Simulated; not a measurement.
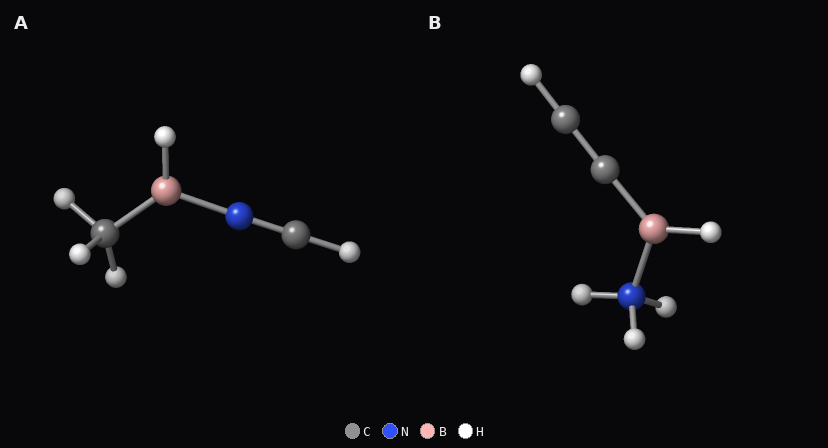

2 stationary structures of one formula. The species has charge +1 and is a spin singlet. Geometries: PBE-D4/def2-SVP. Electronic energies: PBE-D4/def2-SVP, without zero-point energy. No frequency run is at hand to confirm each as a minimum. Each is one conformer, not always the lowest.

### Which structure is the most stable?

A is lowest; B lies 2.7 kcal/mol above it.

Cost: of two timed runs behind this (inputs of 9 atoms), the shorter needed 17 s of wall time and the longer 35 s, on 2 threads of Intel Xeon Platinum 8175M. The hosts were shared, and the program was a development build.
